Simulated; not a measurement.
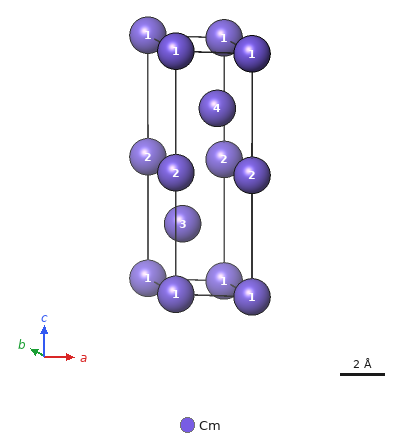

**Figure 1.** The input geometry (spheres-only view of the cell of the calculation, seen slightly off an axis; atoms are numbered from 1 in the order of the input).

**Single-point calculation, with input and output: Cm**

- system: Cm (P6₃/mmc, 4 atoms in the cell)
- method: DFT PBE, scalar-relativistic, plane waves, PAW, spin-polarised

It belongs to a series of runs on one base structure; here: small parallel starting moments. Figures and captions count atoms from 1; the log counts them from 0 in places.

The program's output:
```
Warning: where an SCF of this run starts from atoms to list the orders of its open shells, Cm (sites 0, 1, 2, 3, from 0) starts with 6.90 μB on its 5f shell, in the place of the 0.50 μB that the deck gives it: an open f shell starts with all that it can hold by Hund's first rule. To start from spheres of the given moment, type scf.initial_density.shell_occupations: []
Cm: projections on atomic orbitals take those of the free atom [Xe 4f14 5d10] 5f7 6s2 6p6 6d1 7s2, of charge +0.00 (hamiltonian.pseudopotentials.projection_atoms); the dataset's partial waves leave at most 1.5e-4 of an orbital's norm unspanned inside its sphere
band count auto-derived: 59 (N_el = 72.0; filled up to band 36; 45 by the electrons, moments and atoms)
Engine: dft, x86_64-unknown-linux-gnu
Pseudopotentials: kind: paw
Pseudopotential: Cm, paw, valence charge 18, recommended cutoff 420 eV (normal), Cm.paw
Functional definition: PBE
  parameter kappa = 0.804
  parameter beta = 0.06672455060314922
  exchange = pbe_x(kappa = kappa, mu = beta*pi^2/3)
  correlation = pbe_c(beta = beta)
Crystal: 4 atoms, lattice volume = 122.908 Å³
Basis set: ecut = 600 eV, 4071 PW (Γ), exchange–correlation on 64×64×216 points (8 copies of the dense FFT grid, shifted against one another)
Bands: 59, of which v1, the nominal top of the filled ones, is band 36 counted from 1 (35 counted from 0)
Symmetry: 24 space group operations
Space group: P63/mmc (ITA 194), of the structure as read, at distance tolerance 5.0e-5 Å
Magnetic group: BNS 194.263 (UNI 1493), of the structure as read, at distance tolerance 5.0e-5 Å
k-points: 72 of 784
Non-local potential: Cm, projectors of the file, l = 0: 3, l = 1: 2, l = 2: 2, l = 3: 3
PAW form: soft (Blöchl's): semilocal exchange-correlation on the pseudo side does not see the compensation charge
PAW one-centre angular grid: Cm, 590 points (default); XC on 64 Gauss nodes
Initial density: superposition of atomic densities (chi_scale 0.1, normalization cell)
Starting moments: Σ|m| = 2 μB on 4 of 4 sites
Initial wavefunctions: pseudopotential atomic-orbital guess
Functional: x = pbe(κ = 0.804, μ = 0.2195149727645171), c = pbe(β = 0.06672455060314922)
iter 1 solved again at ethr=6.31e-4 eV; its pass at ethr=3.10e-3 eV (dr2=4.54e-1 eV) is discarded
SCF iter   1: F=—  HF=-64776.984148 eV  |F-HF|=—  |Δ(HF+E_count)|=         —  Δρ=1.35e-2 (↑1.35e-2 ↓7.15e-3)  dr2=4.56e-1  dr2_m=3.95e-2  M=27.838 μB ∫|m|=27.838 μB  β_m=0.30  ethr=6.31e-4  ⟨swp⟩=1.9  Hψ=35212  notcnv=0
Mixer restart at iter 1: flushing history
preconditioner: auto → Kerker (q_TF=auto, 2.496 Å⁻¹)  [metal: Δε(μ)=0.003 eV  Ē_g=10.580 eV  σ=0.050 eV  W_gap=0.04  n_scr=38 (ndim 8)  ℏωp=26.8 eV  f_vac=0.000  D(μ)=7.85/eV (n_scr^D=66)]
spin=Collinear: Kerker preconditioning applied to the charge; magnetization (m = ρ↑ − ρ↓) channel mixes plain (no charge-response kernel on spin).
SCF iter   2: F=—  HF=-64776.920723 eV  |F-HF|=—  |Δ(HF+E_count)|=   6.34e-2  Δρ=8.60e-3 (↑8.60e-3 ↓5.62e-3)  dr2=2.32e-1  dr2_m=1.53e-2  M=27.893 μB ∫|m|=27.893 μB  β_m=0.62  ethr=6.31e-4  ⟨swp⟩=2.0  Hψ=11600  notcnv=0
SCF iter   3: F=—  HF=-64776.847777 eV  |F-HF|=—  |Δ(HF+E_count)|=   7.29e-2  Δρ=1.47e-3 (↑1.39e-3 ↓1.47e-3)  dr2=1.01e-2  dr2_m=4.15e-4  M=28.003 μB ∫|m|=28.003 μB  β_m=0.71  ethr=3.22e-4  ⟨swp⟩=2.5  Hψ=15478  notcnv=0
SCF iter   4: F=—  HF=-64776.856412 eV  |F-HF|=—  |Δ(HF+E_count)|=   8.63e-3  Δρ=1.31e-3 (↑1.03e-3 ↓1.31e-3)  dr2=4.35e-3  dr2_m=9.44e-5  M=27.987 μB ∫|m|=27.988 μB  β_m=0.85  ethr=1.40e-5  ⟨swp⟩=2.5  Hψ=16780  notcnv=0  defer=291
SCF iter   5: F=—  HF=-64776.866406 eV  |F-HF|=—  |Δ(HF+E_count)|=   9.99e-3  Δρ=8.77e-4 (↑4.82e-4 ↓8.77e-4)  dr2=3.67e-4  dr2_m=4.66e-4  M=27.939 μB ∫|m|=27.940 μB  β_m=0.93  ethr=6.04e-6  ⟨swp⟩=2.2  Hψ=15620  notcnv=0  defer=343
SCF iter   6: F=—  HF=-64776.868399 eV  |F-HF|=—  |Δ(HF+E_count)|=   1.99e-3  Δρ=3.50e-4 (↑9.58e-5 ↓3.50e-4)  dr2=8.93e-5  dr2_m=4.46e-5  M=27.916 μB ∫|m|=27.918 μB  β_m=0.96  ethr=5.10e-7  ⟨swp⟩=2.1  Hψ=13626  notcnv=0  defer=333
SCF iter   7: F=—  HF=-64776.868844 eV  |F-HF|=—  |Δ(HF+E_count)|=   4.45e-4  Δρ=9.08e-5 (↑4.28e-5 ↓9.08e-5)  dr2=1.43e-5  dr2_m=1.57e-6  M=27.904 μB ∫|m|=27.906 μB  β_m=0.98  ethr=1.24e-7  ⟨swp⟩=2.0  Hψ=13672  notcnv=0  defer=335
SCF iter   8: F=—  HF=-64776.868880 eV  |F-HF|=—  |Δ(HF+E_count)|=   3.66e-5  Δρ=3.06e-5 (↑2.23e-5 ↓3.06e-5)  dr2=3.46e-6  dr2_m=1.32e-7  M=27.900 μB ∫|m|=27.902 μB  β_m=0.88  ethr=1.98e-8  ⟨swp⟩=2.0  Hψ=13620  notcnv=0  defer=336
SCF iter   9: F=—  HF=-64776.868883 eV  |F-HF|=—  |Δ(HF+E_count)|=   2.89e-6  Δρ=1.10e-5 (↑5.49e-6 ↓1.10e-5)  dr2=2.64e-7  dr2_m=4.13e-8  M=27.899 μB ∫|m|=27.901 μB  β_m=0.94  ethr=4.80e-9  ⟨swp⟩=2.0  Hψ=13370  notcnv=0  defer=337
SCF iter  10: F=—  HF=-64776.868884 eV  |F-HF|=—  |Δ(HF+E_count)|=   4.55e-7  Δρ=2.57e-6 (↑1.49e-6 ↓2.57e-6)  dr2=2.29e-8  dr2_m=2.16e-9  M=27.898 μB ∫|m|=27.900 μB  β_m=0.97  ethr=3.67e-10  ⟨swp⟩=2.0  Hψ=13599  notcnv=0  defer=337
SCF iter  11: F=-64776.868884 eV  HF=-64776.868884 eV  |F-HF|=2.43e-8  |Δ(HF+E_count)|=   1.08e-8  Δρ=4.00e-6 (↑6.89e-7 ↓4.00e-6)  dr2=3.23e-8  dr2_m=3.48e-9  M=27.898 μB ∫|m|=27.900 μB  ethr=3.18e-11  ⟨swp⟩=4.0  Hψ=27252  notcnv=0
SCF 1 converged in 11 iterations: F = -64776.868884 eV  dr2 = 3.23e-8
  greatest PAW one-centre occupation: 0.995 electrons in one spin orbital (limit 2), on the Cm atom at site 3 (counted from 0), in its partial waves of l = 0
```

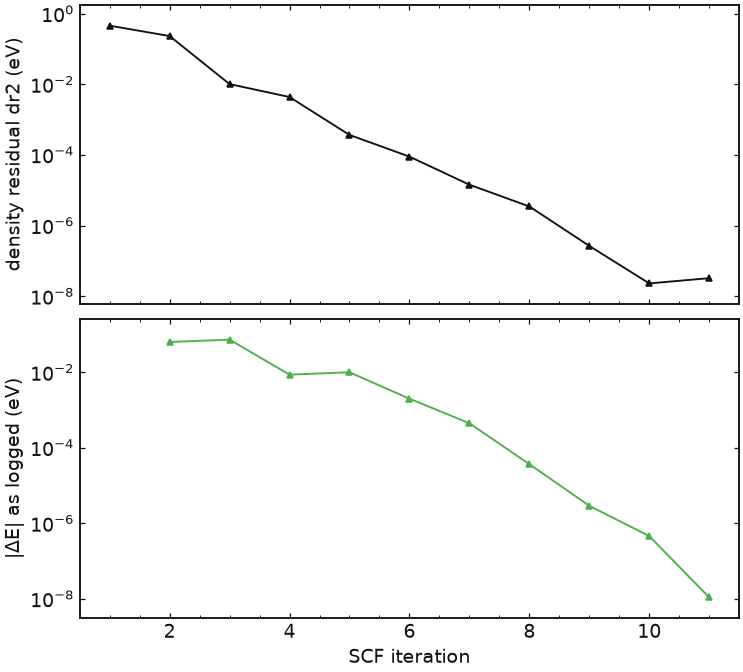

**Figure 2.** Convergence of the self-consistent field: density residual dr2 and size of the energy change against the SCF iteration. The residual falls almost steadily, with no more than small rises.

```
WARN: an SCF from antiferromagnetic starting moments (-6.46, -6.46, 6.49, 6.49 Bohr magnetons, atom by atom) was not made, by what the run has read of turns of its moments that order reads lower: the deck asks for what bars it, or types moments that do (magnetization.spin_polarized, in the input reference, names some of the keys), or the run goes by scf.lower_state_search: light, the default, which as a rule tries one only behind a close that has lost an order of both signs, or on which an open d or half-filled 4f shell of a PAW file has lost a moment that was set nearer to Hund's than to what is left; or, under a Hubbard U, one that names an f shell that the input leaves bare beside given moments, or a larger moment for a shell of low spin that is given one. standard, with a start from the atoms, tries one behind each close (in a relaxation, ahead of its steps or at their end). To set out from that order, type those moments (crystal.atoms[].spin; where shells were raised to Hund's moment, beside crystal.symmetry.detect: false) under scf.lower_state_search: light. The bands of the close that named these starting moments, or of the one ahead of a search that led to it (under cold or Methfessel-Paxton smearing those of the Gaussian ahead of it) read a cost of -176.82 meV for the turn to them, carried on from a small turn
SCF converged after 11 iterations
Magnetization: 27.8984 μB (49.9492 up, 22.0508 down)
Absolute magnetization: 27.9003 μB (∫|ρ↑−ρ↓|, with the PAW one-centre terms)
Spin contamination: 0.1409 ħ² per cell (⟨S²⟩ above its minimum at these occupations)
Per-site moments (μB) at R_I (Å): [(6.805406885313196, 1.4454052216354627), (6.805406885313185, 1.4454052216354627), (6.813597549349228, 1.4454052216354627), (6.813597549349226, 1.4454052216354627)]
Free energy (F): -64776.868884 eV
Harris-Foulkes:  -64776.868884 eV  (|F-HF|=2.43e-8)
Internal energy: -64776.857846 eV  (E = F + TS)
E sigma→0 (E₀):  -64776.863365 eV
Entropy (-TS):   -0.011038 eV (-2.759 meV/atom)
Fermi energy:    15.309458 eV
--- Per-component energies (eV) ---
  E_band       = 117.326839
  E_kinetic    = 1427.830470
  E_local      = -7048.876824  (includes V_loc(G=0)·N_el)
  E_nonlocal   = 3134.119817
  E_hartree    = 2643.193466
  E_xc         = -702.591135
  E_vxc        = -767.246358  (∫ρ·V_xc dr)
  E_paw        = -55626.329118  (= ΣΔE_a)
  E_vpaw       = -1914.900587  (= ΣTr[D̂ρ^β])
  E_aug_tail   = 0.000001  (compensation charges beyond the density's cutoff)
  E_ewald      = -8604.204522
  E_smearing   = -0.011038  (= −TS)
  E_closure    = -0.000000  (closes the sum)
  Σ components = -64776.868884   (vs F -64776.868884, Δ=0.00e0)
--- Forces (eV/Å), atoms counted from 1 ---
  atom   1  Cm     0.00000000    -0.00000000     0.00000000
  atom   2  Cm     0.00000000     0.00000000     0.00000000
  atom   3  Cm    -0.00000000    -0.00000000     0.00000000
  atom   4  Cm     0.00000000     0.00000000     0.00000000
  max |Σ_I F_I| component: 9.25e-18 eV/Å
--- Stress (GPa, compression-positive) ---
       -0.005453       0.000000       0.000000
        0.000000      -0.005453       0.000000
        0.000000       0.000000      -0.044292
  P = ⅓ Tr σ = -0.0184 GPa (-0.184 kbar)
--- Band table (eV; the first three rows and the last of 144) ---
  k-point 0 ↑: bands = ["-36.4375", "-36.4207", "-36.3708", "-36.3538", "-7.0964", "-6.5218", "-6.4742", "-6.0080", "-6.0080", "-5.9321", "-5.9321", "-5.9087", "-5.9087", "-5.8311", "-5.8311", "-5.8142", "9.3494", "11.1770", "11.1861", "12.0329", "12.0341", "12.0620", "12.1478", "12.2560", "12.2601", "12.2821", "12.2821", "12.2914", "12.2914", "12.3402", "12.3741", "12.3741", "12.4196", "12.4362", "12.4362", "12.4995", "12.4995", "12.5489", "12.5489", "12.5632", "12.7184", "12.7184", "12.7461", "12.7461", "12.7505", "12.7526", "12.7933", "12.7954", "16.2018", "16.2184", "16.6770", "16.6770", "16.7650", "16.7650", "17.0146", "17.3429", "17.3429", "17.5119", "17.5119"]
  k-point 1 ↑: bands = ["-36.4355", "-36.4238", "-36.3677", "-36.3559", "-7.0533", "-6.7365", "-6.2472", "-6.0015", "-6.0015", "-5.9558", "-5.9558", "-5.8848", "-5.8848", "-5.8700", "-5.8379", "-5.8379", "9.4954", "10.5165", "11.7054", "12.0145", "12.0463", "12.0778", "12.1130", "12.2353", "12.2915", "12.2915", "12.2950", "12.3027", "12.3027", "12.3180", "12.3537", "12.3537", "12.3891", "12.3891", "12.4571", "12.5537", "12.5537", "12.5737", "12.5737", "12.5764", "12.7047", "12.7047", "12.7259", "12.7259", "12.7508", "12.7523", "12.7936", "12.7951", "16.3076", "16.3827", "16.7404", "16.7404", "16.8319", "16.8319", "16.9157", "17.2417", "17.2417", "17.3312", "17.3935"]
  k-point 2 ↑: bands = ["-36.4301", "-36.4301", "-36.3613", "-36.3613", "-6.9287", "-6.9287", "-6.0250", "-6.0250", "-5.9831", "-5.9831", "-5.9831", "-5.9831", "-5.8569", "-5.8569", "-5.8569", "-5.8569", "9.9094", "9.9094", "11.9496", "11.9496", "12.0717", "12.0717", "12.1444", "12.1444", "12.3124", "12.3124", "12.3173", "12.3173", "12.3173", "12.3173", "12.3370", "12.3370", "12.3370", "12.3370", "12.5483", "12.5483", "12.6018", "12.6018", "12.6018", "12.6018", "12.6904", "12.6904", "12.6904", "12.6904", "12.7515", "12.7515", "12.7944", "12.7944", "16.6663", "16.6663", "16.7479", "16.7479", "16.8781", "16.8781", "16.8781", "16.8781", "17.1847", "17.1847", "17.1847"]
  k-point 71 ↓: bands = ["-32.6609", "-32.6609", "-32.6232", "-32.6232", "-4.2753", "-4.2753", "-4.1917", "-4.1917", "-3.9714", "-3.9714", "-3.8729", "-3.8729", "-3.4772", "-3.4772", "-3.4033", "-3.4033", "14.3403", "14.3403", "14.8522", "14.8522", "15.3042", "15.3042", "15.4564", "15.4564", "15.7885", "15.7885", "15.9409", "15.9409", "15.9963", "15.9963", "16.0245", "16.0245", "16.0983", "16.0983", "16.1709", "16.1709", "16.2767", "16.2767", "16.3348", "16.3348", "16.5050", "16.5050", "16.5384", "16.5384", "16.6523", "16.6523", "16.6994", "16.6994", "16.7510", "16.7510", "16.8456", "16.8456", "17.7604", "17.7604", "17.8745", "17.8745", "19.6016", "19.6016", "20.7087"]
--- Löwdin populations: 4 sites ---
  site symbol       q [e]    m [muB]
     0     Cm     17.9857     6.9836
     1     Cm     17.9857     6.9836
     2     Cm     17.9817     6.9710
     3     Cm     17.9817     6.9710
  spilling = 0.000907 (of n_electrons = 72.000000)
```

File populations.tsv:
```
# site	symbol	l	j	q_up	q_dn
# orbitals = lowdin
# n_electrons = 72.000000
# spilling = 0.000907
# projection_atom_Cm: [Xe 4f14 5d10] 5f7 6s2 6p6 6d1 7s2
0	Cm	0_6S	-	0.966818	0.968954
0	Cm	0_7S	-	0.349546	0.333529
0	Cm	1_6P	-	2.957882	2.926844
0	Cm	2_6D	-	1.275193	0.997998
0	Cm	3_5F	-	6.935221	0.273688
1	Cm	0_6S	-	0.966818	0.968954
1	Cm	0_7S	-	0.349546	0.333529
1	Cm	1_6P	-	2.957882	2.926844
1	Cm	2_6D	-	1.275193	0.997998
1	Cm	3_5F	-	6.935221	0.273688
2	Cm	0_6S	-	0.966788	0.969006
2	Cm	0_7S	-	0.346879	0.335269
2	Cm	1_6P	-	2.960103	2.928412
2	Cm	2_6D	-	1.265992	1.025968
2	Cm	3_5F	-	6.936551	0.246691
3	Cm	0_6S	-	0.966788	0.969006
3	Cm	0_7S	-	0.346879	0.335269
3	Cm	1_6P	-	2.960103	2.928412
3	Cm	2_6D	-	1.265992	1.025968
3	Cm	3_5F	-	6.936551	0.246691
```

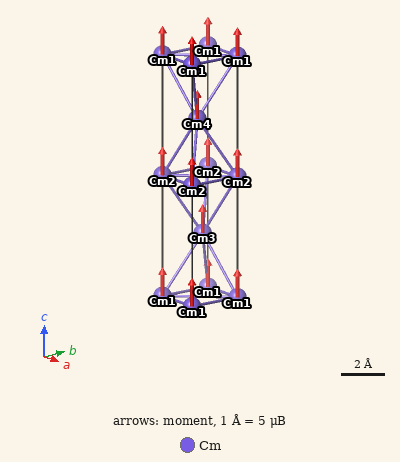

**Figure 3.** Magnetic moments of the sites as red arrows (ball-and-stick view of the cell of the calculation, seen slightly off an axis; atoms are numbered from 1 in the order of the input); small moments hardly show. The run is collinear, so the axis drawn is arbitrary. Site moments: all 4 Cm atoms (6.81 μB). They are counted near the atoms and needn't add up to the moment of the cell.

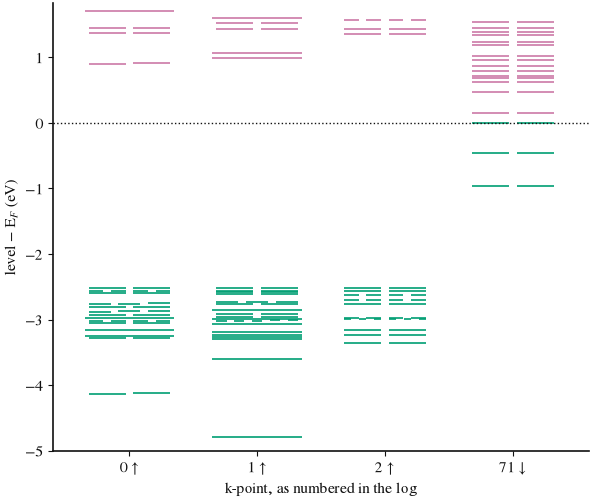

**Figure 4.** Kohn–Sham levels near the Fermi level (dotted) at the few k-points that the log prints; levels within 0.02 eV of each other stand side by side. The system is metallic on the full mesh.

This output came from the following input.

The input:
```yaml
crystal:
  lattice:
    - [3.5275048755, 0.0, 0.0]
    - [-1.7637524378, 3.0549088341, 0.0]
    - [0.0, 0.0, 11.4055012426]
  atoms:
    - { symbol: Cm, position: [0.0, 0.0, 0.0], spin: 0.5 }
    - { symbol: Cm, position: [0.0, 0.0, 0.5], spin: 0.5 }
    - { symbol: Cm, position: [0.3333333333, 0.6666666667, 0.25], spin: 0.5 }
    - { symbol: Cm, position: [0.6666666667, 0.3333333333, 0.75], spin: 0.5 }
basis:
  ecutwfc: 600
  ecutrho_ratio: 5
kpoints:
  mp_grid: { grid: [14, 14, 4] }
hamiltonian:
  xc: pbe
scf:
  occupations: { method: gaussian, width: 0.05 }
output:
  forces: true
  stress: true
  eigenvalues: true
  populations: true
magnetization:
  spin_polarized: true
```

Run as:
```bash
dft run input.yaml --threads 2 --pin off --max-ram 2662MiB --backend cpu --events-out ev --progress --plain --runs-dir out
```

Results in brief:

- outcome: converged
- space group (tolerance 0.01 Å): P6₃/mmc (194)
- electrons treated: 72
- free energy: −64776.8689 eV
- Fermi energy: 15.309 eV
- gap on the k-point mesh: none (metallic)
- net moment of the cell: 27.90 μB
- integrated absolute moment: 27.90 μB
- pressure: −0.02 GPa
- largest force (length of the vector): under 0.001 eV/Å
- hardware: 2 threads of an x86-64 CPU, shared host
- wall time: 39 s (CPU time 74 s)
- peak memory: 1.4 GiB

Notes:

The electronic state found may not be the lowest one. Warnings of the run: another magnetic order may lie lower. Spin–orbit coupling is left out, which matters for Cm.
